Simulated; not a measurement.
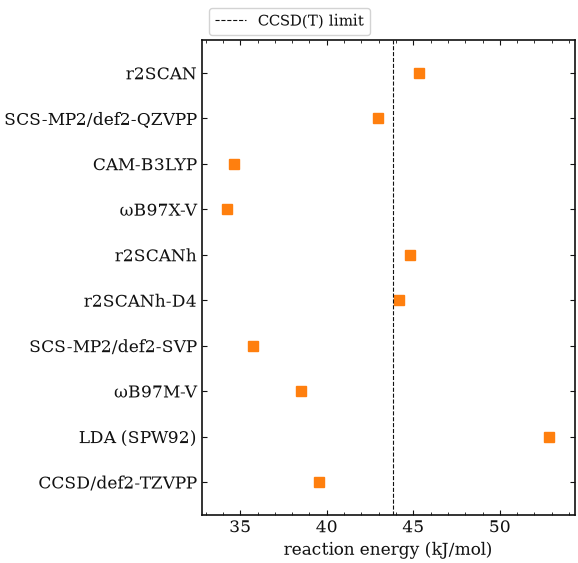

Electronic reaction energy of CH₄BI (BCI) + C₂H₈OSi (CCO[SiH3]) → C₂H₉BOSi (BC(C)O[SiH3]) + CH₃I (CI) (SMILES in brackets) at several levels (functionals in def2-TZVPP unless a basis is named), isolated molecules at PBE0-D4 triple-zeta geometries, minima by their frequencies, no zero-point or thermal terms. The line is frozen-core CCSD(T) at the basis limit (MP2 extrapolated from triple and quadruple zeta, plus CCSD(T) less MP2 in a smaller set). No dispersion term is added to r2SCAN, CAM-B3LYP and r2SCANh. The distance of SCS-MP2/def2-QZVPP, SCS-MP2/def2-SVP and CCSD/def2-TZVPP to the limit includes basis error. Core potentials past Kr.

Q: Which level comes closest to the line (CCSD(T) limit), and which misses most?

A: Closest r2SCANh-D4 (44.1 kJ/mol), against 43.8 kJ/mol; farthest ωB97X-V (34.3 kJ/mol).

Q: Give the values.

A:
```csv
level,kJ/mol,less CCSD(T) limit
r2SCAN,45.3,1.5
SCS-MP2/def2-QZVPP,42.9,−0.9
CAM-B3LYP,34.6,−9.2
ωB97X-V,34.3,−9.6
r2SCANh,44.8,1.0
r2SCANh-D4,44.1,0.3
SCS-MP2/def2-SVP,35.7,−8.1
ωB97M-V,38.5,−5.3
LDA (SPW92),52.8,9.0
CCSD/def2-TZVPP,39.5,−4.3
CCSD(T) limit,43.8,0.0
```

Note: outer-core shells are correlated without core-valence functions, which makes the correlated values less sure; spin-orbit coupling is left out, and with I it can shift these values; one conformer of each flexible molecule.
